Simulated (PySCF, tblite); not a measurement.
# C2H6: changes of charge

What do calculations give for the changes of charge of C2H6 (`CC`)?

Programs: tblite 0.8.0 and PySCF 2.14.0, with routines of our own; each step states its level. All values are computed. Atoms count from 0.

### 1 The system as given

8 atoms, charge 0, multiplicity 1; geometry from: start built from the parent or by distance geometry.

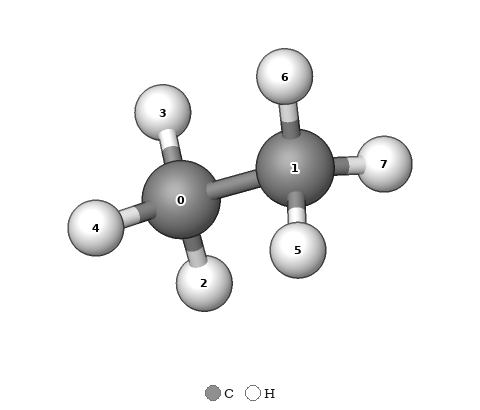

The starting geometry (carbon grey, hydrogen white).

### 2 Geometry optimisation with GFN2-xTB

The job: settings as JSON, then the geometry in Å.

```
{"job": {"kind": "relax", "xc": "GFN2-xTB", "basis": "xTB"}, "charge": 0, "multiplicity": 1}
C     -0.745700     0.098000    -0.008200
C      0.745900    -0.055900    -0.017200
H     -1.171100    -0.552900    -0.801400
H     -0.936000     1.186500    -0.215800
H     -1.212800    -0.248900     0.968500
H      0.883300    -1.107900     0.386100
H      1.254000     0.679700     0.641800
H      1.200500     0.020200    -1.002800
```

Command:

```console
> OMP_NUM_THREADS=1 python redox_run.py task.json out
```

This one command runs all jobs of the session in turn.

Output:

```text
step      E/eV     max force
  0    -199.38885    2.074
  1    -199.51217    0.946
  2    -199.56024    0.712
  3    -199.58980    0.584
  4    -199.60702    0.336
  5    -199.61596    0.254
  6    -199.62156    0.210
  7    -199.62294    0.101
  8    -199.62352    0.082
  9    -199.62412    0.083
 10    -199.62470    0.099
 11    -199.62517    0.064
 12    -199.62561    0.063
 13    -199.62617    0.089
 14    -199.62682    0.099
 15    -199.62733    0.075
 16    -199.62769    0.056
 17    -199.62811    0.080
 18    -199.62876    0.115
 19    -199.62965    0.142
 20    -199.63050    0.107
 21    -199.63111    0.061
 22    -199.63155    0.064
 23    -199.63201    0.087
 24    -199.63243    0.084
 25    -199.63264    0.042
 26    -199.63273    0.024
 27    -199.63277    0.020
 28    -199.63280    0.017
 29    -199.63281    0.008
```

Relaxation path:

```csv
step,energy from step 0 (eV),largest force (eV/Å)
0,0.0000,2.0736
1,-0.1233,0.9459
2,-0.1714,0.7120
3,-0.2010,0.5839
4,-0.2182,0.3358
5,-0.2271,0.2544
6,-0.2327,0.2100
7,-0.2341,0.1013
8,-0.2347,0.0822
9,-0.2353,0.0830
10,-0.2358,0.0986
11,-0.2363,0.0645
12,-0.2368,0.0634
13,-0.2373,0.0887
14,-0.2380,0.0994
15,-0.2385,0.0752
16,-0.2388,0.0564
17,-0.2393,0.0797
18,-0.2399,0.1146
19,-0.2408,0.1422
20,-0.2417,0.1068
21,-0.2423,0.0613
22,-0.2427,0.0642
23,-0.2432,0.0871
24,-0.2436,0.0841
25,-0.2438,0.0421
26,-0.2439,0.0241
27,-0.2439,0.0196
28,-0.2440,0.0172
29,-0.2440,0.0076
```

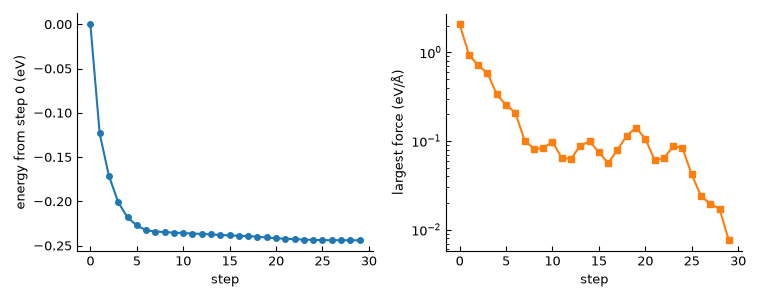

Energy and largest force along the relaxation.

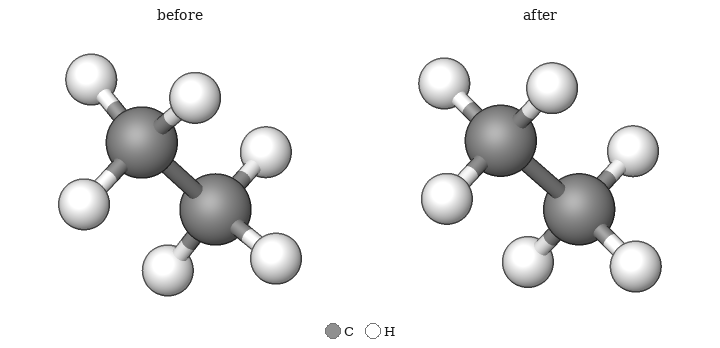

The geometry before (left) and after (right).

Close pairs (by a distance rule), those that changed most:

```csv
bond,before (Å),after (Å),change (Å)
C0–H4,1.137,1.088,-0.049
C1–H5,1.135,1.088,-0.047
C0–H3,1.124,1.088,-0.037
C0–H2,1.111,1.088,-0.023
C1–H6,1.111,1.088,-0.023
C0–C1,1.500,1.522,+0.022
C1–H7,1.088,1.088,-0.000
```

The end geometry stands in the next job.

### 3 Vibrational analysis with GFN2-xTB

The job: settings as JSON, then the geometry in Å.

```
{"job": {"kind": "ir", "xc": "GFN2-xTB", "basis": "xTB"}, "charge": 0, "multiplicity": 1}
C     -0.751691     0.104071    -0.021433
C      0.755914    -0.099181     0.009260
H     -1.213942    -0.568971    -0.740204
H     -0.994538     1.125960    -0.304453
H     -1.183746    -0.091995     0.957357
H      0.999026    -1.120767     0.292979
H      1.218734     0.574471     0.727153
H      1.188357     0.095237    -0.969789
```

Output:

```text
mode    cm-1     km/mol
  1     302.0      0.00
  2     861.3      9.55
  3     861.4      9.46
  4    1069.1      0.00
  5    1209.6      0.00
  6    1209.7      0.00
  7    1400.0      0.38
  8    1434.1      0.00
  9    1507.6      0.03
 10    1507.7      0.04
 11    1509.3      4.10
 12    1509.4      4.10
 13    3023.2      0.02
 14    3023.5      0.04
 15    3034.6      0.23
 16    3040.1     91.96
 17    3040.4     92.11
 18    3041.5     52.59
ZPE 194.899  H(298)-E 206.485  G(298)-E 138.652 kJ/mol  S 227.51 J/(mol K)
```

The strongest bands and the atoms that carry them (share of the mass-weighted mode):

```csv
cm⁻¹,km/mol,atoms
861,9.6,"H7 28 %, H4 28 %, H5 12 %, H3 12 %"
861,9.5,"H6 24 %, H2 24 %, H3 20 %, H5 20 %"
1400,0.4,"H3 14 %, H4 14 %, H2 14 %, H6 14 %"
1509,4.1,"H5 26 %, H3 21 %, H6 17 %, H2 17 %"
1509,4.1,"H7 30 %, H4 20 %, H6 15 %, H2 13 %"
3040,92.0,"H2 38 %, H6 35 %"
3040,92.1,"H5 28 %, H3 24 %, H4 21 %, H7 17 %"
3042,52.6,"H4 26 %, H7 23 %, H5 15 %, H3 14 %"
```

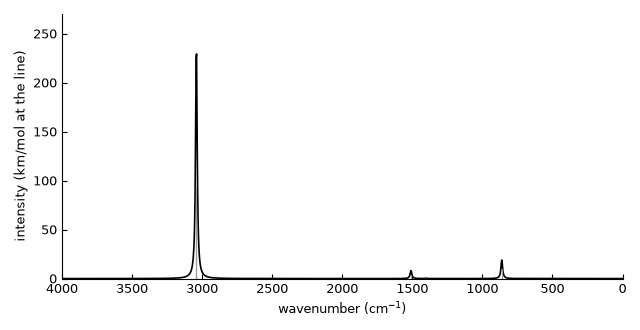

The infrared spectrum from these modes, unscaled. Lines are broadened to a width of 14 cm⁻¹ (Lorentzian).

### 4 Relaxing the molecule at PBE0-D3(BJ)/def2-SVP

The job, as its differences from that of step 3:

```diff
@@ -1,2 +1,2 @@
-{"job": {"kind": "ir", "xc": "GFN2-xTB", "basis": "xTB"}, "charge": 0, "multiplicity": 1}
+{"job": {"xc": "PBE0", "basis": "def2-SVP", "d3": "d3bj", "grid": 1, "kind": "geom"}, "charge": 0, "multiplicity": 1}
 C     -0.751691     0.104071    -0.021433
```

Output:

```text
step   0  E = -79.66589470  max force = 0.012844
step   1  E = -79.66677216  max force = 0.002240
step   2  E = -79.66678200  max force = 0.000062
optimisation converged
```

It took 2.2 s on 1 thread of Arm Neoverse V1, shared host.

The steps of the relaxation:

```csv
step,energy from step 0 (eV),largest force component (eV/Å)
0,0.0000,0.6605
1,-0.0239,0.1152
2,-0.0241,0.0032
```

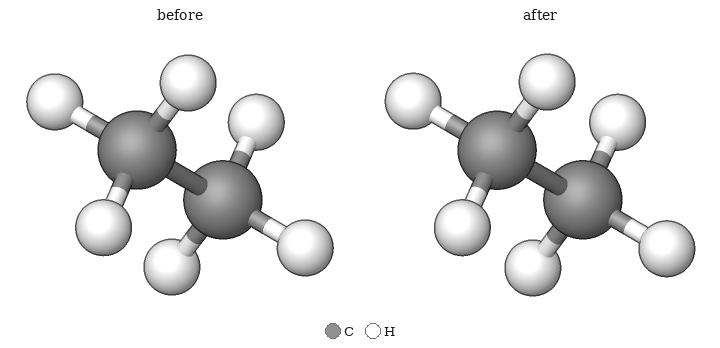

Before and after, at one scale.

Distances of close pairs at the start and the end, largest changes first:

```csv
bond,before (Å),after (Å),change (Å)
C0–H4,1.088,1.101,+0.014
C1–H5,1.088,1.101,+0.014
C1–H7,1.088,1.101,+0.014
C0–H2,1.088,1.101,+0.014
C0–H3,1.088,1.101,+0.014
C1–H6,1.088,1.101,+0.014
C0–C1,1.522,1.519,-0.003
```

The next job starts from the end point, and lists it.

```csv
at the end point,value
point group (found at 0.08 Å tolerance),D3d
"rotational constants (GHz, main isotopes)","79.689, 20.043, 20.043"
dipole moment (D),0.00
```

### 5 Harmonic vibrations (C2H6): PBE0-D3(BJ)/def2-SVP

The job: settings as JSON, then the geometry in Å.

```
{"job": {"xc": "PBE0", "basis": "def2-SVP", "d3": "d3bj", "grid": 2, "kind": "hessian"}, "charge": 0, "multiplicity": 1}
C     -0.750163     0.103646    -0.022529
C      0.754765    -0.098921     0.010272
H     -1.234258    -0.570870    -0.746178
H     -1.014265     1.133962    -0.308375
H     -1.206574    -0.089967     0.960960
H      1.018857    -1.129170     0.296368
H      1.238915     0.575761     0.733728
H      1.211147     0.094412    -0.973284
```

Output:

```text
coarse grid: 5896 points
cycle   1  E = -79.6338611239  dE = -1.328e-01  |g| = 2.711e-01  |ddm| = 2.417e+00
cycle   2  E = -79.6296947196  dE =  4.166e-03  |g| = 3.069e-01  |ddm| = 5.523e-01
cycle   3  E = -79.6551440515  dE = -2.545e-02  |g| = 9.225e-03  |ddm| = 2.709e-01
cycle   4  E = -79.6551628728  dE = -1.882e-05  |g| = 2.265e-03  |ddm| = 8.999e-03
cycle   5  E = -79.6551641152  dE = -1.242e-06  |g| = 5.156e-05  |ddm| = 2.217e-03
final grid: 54648 points
cycle   6  E = -79.6667787030  dE = -1.023e-05  |g| = 5.596e-03  |ddm| = 1.454e-02
cycle   7  E = -79.6667762799  dE =  2.423e-06  |g| = 6.380e-03  |ddm| = 1.012e-02
cycle   8  E = -79.6667870697  dE = -1.079e-05  |g| = 8.836e-05  |ddm| = 5.450e-03
cycle   9  E = -79.6667870715  dE = -1.819e-09  |g| = 1.262e-05  |ddm| = 9.324e-05
cycle  10  E = -79.6667870716  dE = -3.880e-11  |g| = 3.339e-07  |ddm| = 1.492e-05
converged SCF energy = -79.6667870716

mode    cm-1
  1     321.5
  2     821.0
  3     821.0
  4    1039.2
  5    1204.0
  6    1204.0
  7    1379.2
  8    1417.7
  9    1475.6
 10    1475.6
 11    1476.1
 12    1476.2
 13    3053.1
 14    3055.1
 15    3133.7
 16    3133.9
 17    3154.4
 18    3154.6
ZPE 196.165  H(298)-E 207.762  G(298)-E 139.921 kJ/mol  S 227.54 J/(mol K)
```

Wall time 18 s (1 thread of Arm Neoverse V1, shared host); peak memory 0.81 GiB.

Zero-point energy 196.16 kJ/mol (xTB gave 194.90).

### 6 Single point (C₂H₆): wB97X-D3(BJ)/ma-def2-TZVP

Geometry: PBE0-D3(BJ)/def2-SVP.

The job, as its differences from that of step 5:

```diff
@@ -1,2 +1,2 @@
-{"job": {"xc": "PBE0", "basis": "def2-SVP", "d3": "d3bj", "grid": 2, "kind": "hessian"}, "charge": 0, "multiplicity": 1}
+{"job": {"kind": "sp", "xc": "wB97X", "basis": "ma-def2-TZVP", "d3": "d3bj", "grid": 2}, "charge": 0, "multiplicity": 1}
 C     -0.750163     0.103646    -0.022529
```

Output:

```text
coarse grid: 5896 points
cycle   1  E = -79.9084395544  dE = -6.746e-02  |g| = 1.437e-01  |ddm| = 1.615e+00
cycle   2  E = -79.9125650880  dE = -4.126e-03  |g| = 7.782e-02  |ddm| = 1.288e-01
cycle   3  E = -79.9139582862  dE = -1.393e-03  |g| = 1.728e-02  |ddm| = 4.651e-02
cycle   4  E = -79.9140390016  dE = -8.072e-05  |g| = 9.310e-04  |ddm| = 1.355e-02
cycle   5  E = -79.9140394749  dE = -4.733e-07  |g| = 1.669e-04  |ddm| = 2.002e-03
final grid: 54648 points
cycle   6  E = -79.9068578223  dE = -2.112e-05  |g| = 2.065e-03  |ddm| = 1.915e-02
cycle   7  E = -79.9068584421  dE = -6.198e-07  |g| = 1.344e-03  |ddm| = 2.197e-03
cycle   8  E = -79.9068588544  dE = -4.122e-07  |g| = 1.306e-04  |ddm| = 7.767e-04
cycle   9  E = -79.9068588606  dE = -6.193e-09  |g| = 1.601e-05  |ddm| = 1.665e-04
converged SCF energy = -79.9068588606
```

Run time: 1.4 s. Hardware: 1 thread of Arm Neoverse V1, shared host.

### 7 Single point (C₂H₆+ (doublet)): wB97X-D3(BJ)/ma-def2-TZVP

Geometry: PBE0-D3(BJ)/def2-SVP, that of another charge or spin state.

The job, as its differences from that of step 6:

```diff
@@ -1,2 +1,2 @@
-{"job": {"kind": "sp", "xc": "wB97X", "basis": "ma-def2-TZVP", "d3": "d3bj", "grid": 2}, "charge": 0, "multiplicity": 1}
+{"job": {"kind": "sp", "xc": "wB97X", "basis": "ma-def2-TZVP", "d3": "d3bj", "grid": 2}, "charge": 1, "multiplicity": 2}
 C     -0.750163     0.103646    -0.022529
```

Output (excerpt; [...] marks lines left out):

```text
final grid: 54648 points
cycle   1  E = -79.4412205713  dE = -2.409e-02  |g| = 1.325e-01  |ddm| = 2.360e-01
cycle   2  E = -79.4462856230  dE = -5.065e-03  |g| = 7.949e-02  |ddm| = 1.122e-01
cycle   3  E = -79.4492783187  dE = -2.993e-03  |g| = 4.236e-03  |ddm| = 4.244e-02
cycle   4  E = -79.4493101542  dE = -3.184e-05  |g| = 1.662e-03  |ddm| = 7.797e-03
cycle   5  E = -79.4493232803  dE = -1.313e-05  |g| = 1.293e-03  |ddm| = 3.122e-03
cycle   6  E = -79.4493385367  dE = -1.526e-05  |g| = 1.171e-03  |ddm| = 3.760e-03
cycle   7  E = -79.4493738236  dE = -3.529e-05  |g| = 9.507e-04  |ddm| = 1.008e-02
cycle   8  E = -79.4494128057  dE = -3.898e-05  |g| = 7.573e-04  |ddm| = 1.512e-02
cycle   9  E = -79.4494230601  dE = -1.025e-05  |g| = 7.092e-04  |ddm| = 4.494e-03
cycle  10  E = -79.4494300986  dE = -7.039e-06  |g| = 7.060e-04  |ddm| = 3.074e-03
[... 3 cycles left out ...]
cycle  14  E = -79.4495729476  dE = -1.630e-05  |g| = 2.803e-03  |ddm| = 1.833e-02
cycle  15  E = -79.4495735884  dE = -6.408e-07  |g| = 2.742e-03  |ddm| = 5.270e-04
cycle  16  E = -79.4495779733  dE = -4.385e-06  |g| = 1.724e-03  |ddm| = 1.997e-03
cycle  17  E = -79.4495874904  dE = -9.517e-06  |g| = 5.213e-04  |ddm| = 1.079e-02
cycle  18  E = -79.4495895712  dE = -2.081e-06  |g| = 4.718e-04  |ddm| = 2.913e-03
cycle  19  E = -79.4495945445  dE = -4.973e-06  |g| = 4.688e-04  |ddm| = 1.291e-02
cycle  20  E = -79.4495959739  dE = -1.429e-06  |g| = 3.928e-04  |ddm| = 3.505e-03
cycle  21  E = -79.4495970195  dE = -1.046e-06  |g| = 1.367e-04  |ddm| = 9.543e-03
cycle  22  E = -79.4495970662  dE = -4.670e-08  |g| = 1.492e-05  |ddm| = 1.577e-03
cycle  23  E = -79.4495970689  dE = -2.707e-09  |g| = 7.503e-06  |ddm| = 2.284e-04
converged SCF energy = -79.4495970689
```

Wall time 6.6 s (1 thread of Arm Neoverse V1, shared host).

### 8 Relaxing the molecule with GFN2-xTB

This step treats C2H6+ (doublet).

The job: settings as JSON, then the geometry in Å.

```
{"job": {"kind": "relax", "xc": "GFN2-xTB", "basis": "xTB"}, "charge": 1, "multiplicity": 2}
C     -0.733900     0.097500    -0.027800
C      0.744000    -0.090300    -0.012700
H     -1.216800    -0.578500    -0.743000
H     -1.016800     1.148600    -0.329000
H     -1.209800    -0.093800     0.972300
H      1.007900    -1.130900     0.287600
H      1.239300     0.581600     0.722700
H      1.222600     0.103400    -0.968300
```

Output:

```text
step      E/eV     max force
  0    -184.48811    1.035
  1    -184.51419    0.376
  2    -184.51998    0.188
  3    -184.52178    0.142
  4    -184.52316    0.121
  5    -184.52532    0.171
  6    -184.52244    0.920
  7    -184.53498    0.443
  8    -184.54563    0.498
  9    -183.90805    3.972
 10    -184.55743    0.493
 11    -184.56140    0.447
 12    -184.56875    0.293
 13    -184.57350    0.238
 14    -184.57810    0.170
 15    -184.57954    0.140
 16    -184.58082    0.069
 17    -184.58137    0.055
 18    -184.58161    0.045
 19    -184.58176    0.041
 20    -184.58195    0.040
 21    -184.58212    0.039
 22    -184.58224    0.034
 23    -184.58234    0.031
 24    -184.58246    0.030
 25    -184.58261    0.033
 26    -184.58273    0.031
 27    -184.58279    0.025
 28    -184.58285    0.022
 29    -184.58291    0.025
 30    -184.58297    0.023
 31    -184.58300    0.018
 32    -184.58301    0.015
 33    -184.58302    0.013
 34    -184.58304    0.011
 35    -184.58305    0.008
```

Step by step: (not every step is listed) (the energy doesn't fall at every step)

```csv
step,energy from step 0 (eV),largest force (eV/Å)
0,0.0000,1.0347
1,-0.0261,0.3758
2,-0.0319,0.1882
3,-0.0337,0.1421
4,-0.0350,0.1209
5,-0.0372,0.1708
6,-0.0343,0.9202
7,-0.0469,0.4425
8,-0.0575,0.4978
10,-0.0693,0.4926
12,-0.0806,0.2926
14,-0.0900,0.1701
16,-0.0927,0.0688
18,-0.0935,0.0449
20,-0.0938,0.0398
22,-0.0941,0.0343
24,-0.0943,0.0303
26,-0.0946,0.0313
28,-0.0947,0.0217
30,-0.0949,0.0227
31,-0.0949,0.0181
32,-0.0949,0.0152
33,-0.0949,0.0128
34,-0.0949,0.0108
35,-0.0949,0.0077
```

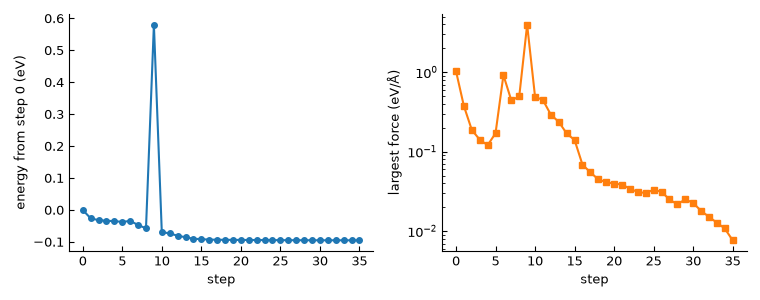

Energy and force, step by step.

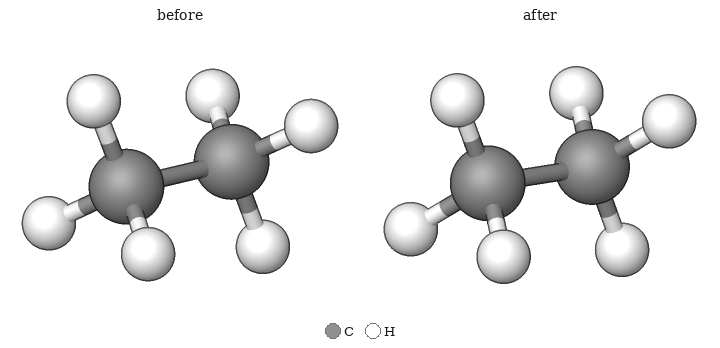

Before and after, at one scale.

Distances of close pairs at the start and the end, largest changes first:

```csv
bond,before (Å),after (Å),change (Å)
C0–H3,1.129,1.089,-0.040
C0–C1,1.490,1.464,-0.026
C1–H7,1.086,1.112,+0.026
C1–H5,1.115,1.089,-0.026
C0–H2,1.096,1.112,+0.016
C0–H4,1.124,1.112,-0.012
C1–H6,1.112,1.112,-0.000
```

The final coordinates are the input of the step that follows.

### 9 Harmonic vibrations with GFN2-xTB

The job: settings as JSON, then the geometry in Å.

```
{"job": {"kind": "ir", "xc": "GFN2-xTB", "basis": "xTB"}, "charge": 1, "multiplicity": 2}
C     -0.715024     0.137330    -0.039023
C      0.723880    -0.127494     0.013977
H     -1.248800    -0.601563    -0.675588
H     -0.974655     1.155256    -0.326174
H     -1.224651    -0.147966     0.907200
H      0.981823    -1.146732     0.298168
H      1.258526     0.608365     0.653631
H      1.235439     0.160482    -0.930359
```

Output:

```text
mode    cm-1     km/mol
  1     274.2     79.57
  2     457.5      0.06
  3     702.3     70.40
  4     809.1      0.09
  5     824.5     73.41
  6    1104.7      0.01
  7    1172.7      0.07
  8    1177.2    678.24
  9    1252.6     68.09
 10    1276.8      0.01
 11    1355.4     55.44
 12    1420.0      0.00
 13    2685.4      0.16
 14    2703.4    241.54
 15    2794.8    216.10
 16    2814.2      0.05
 17    3031.1      0.00
 18    3045.0     11.88
ZPE 172.867  H(298)-E 185.601  G(298)-E 111.751 kJ/mol  S 247.69 J/(mol K)
```

The strongest bands and the atoms that carry them (share of the mass-weighted mode):

```csv
cm⁻¹,km/mol,atoms
274,79.6,"H7 20 %, H6 20 %, H4 20 %, H2 20 %"
702,70.4,"H4 23 %, H2 23 %, H6 22 %, H7 22 %"
824,73.4,"H3 22 %, H5 22 %, H6 13 %, H4 13 %"
1177,678.2,"H7 22 %, H6 22 %, H2 22 %, H4 22 %"
1253,68.1,"H3 33 %, H5 33 %"
1355,55.4,"H3 24 %, H5 24 %, H2 10 %"
2703,241.5,"H4 25 %, H2 24 %, H6 22 %, H7 22 %"
2795,216.1,"H7 24 %, H6 24 %, H2 23 %, H4 22 %"
```

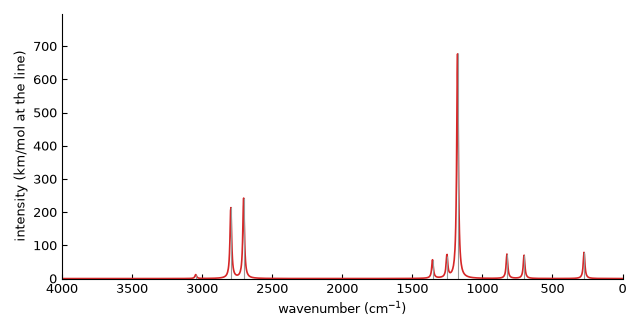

The infrared spectrum from these modes, unscaled. Lines are broadened to a width of 14 cm⁻¹ (Lorentzian).

### 10 Geometry optimisation at PBE0-D3(BJ)/def2-SVP

This step treats C2H6+ (doublet).

The job, as its differences from that of step 9:

```diff
@@ -1,2 +1,2 @@
-{"job": {"kind": "ir", "xc": "GFN2-xTB", "basis": "xTB"}, "charge": 1, "multiplicity": 2}
+{"job": {"xc": "PBE0", "basis": "def2-SVP", "d3": "d3bj", "grid": 1, "kind": "geom"}, "charge": 1, "multiplicity": 2}
 C     -0.715024     0.137330    -0.039023
```

Output:

```text
step   0  E = -79.24073586  max force = 0.047789
step   1  E = -79.24868863  max force = 0.011310
step   2  E = -79.24908644  max force = 0.001266
step   3  E = -79.24910553  max force = 0.000384
step   4  E = -79.24910533  max force = 0.000118
optimisation converged
```

It took 5.1 s on 1 thread of Arm Neoverse V1, shared host.

Step by step:

```csv
step,energy from step 0 (eV),largest force component (eV/Å)
0,0.0000,2.4574
1,-0.2164,0.5816
2,-0.2272,0.0651
3,-0.2278,0.0197
4,-0.2277,0.0061
```

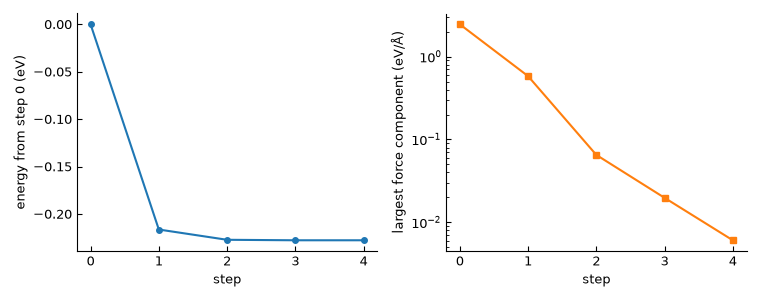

Energy and largest force along the relaxation.

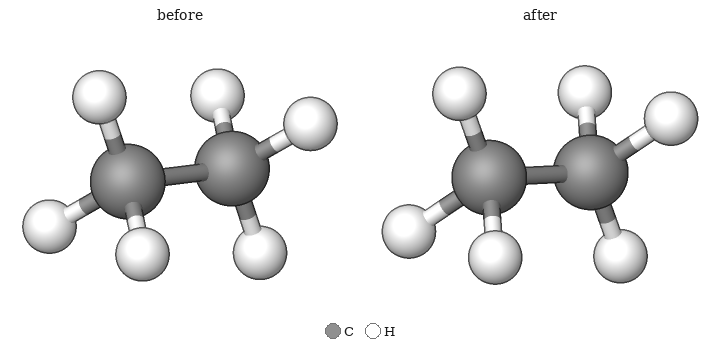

Before and after, at one scale.

Close pairs (by a distance rule), those that changed most:

```csv
bond,before (Å),after (Å),change (Å)
C0–H2,1.112,1.146,+0.034
C1–H6,1.112,1.146,+0.034
C0–H4,1.112,1.146,+0.034
C1–H7,1.112,1.146,+0.034
C0–C1,1.464,1.433,-0.031
C0–H3,1.089,1.096,+0.007
C1–H5,1.089,1.096,+0.007
```

The next job starts from the end point, and lists it.

```csv
at the end point,value
point group (found at 0.08 Å tolerance),C2h
"rotational constants (GHz, main isotopes)","80.208, 21.713, 20.310"
⟨S²⟩,0.754
```

[end of part 1 of 2]
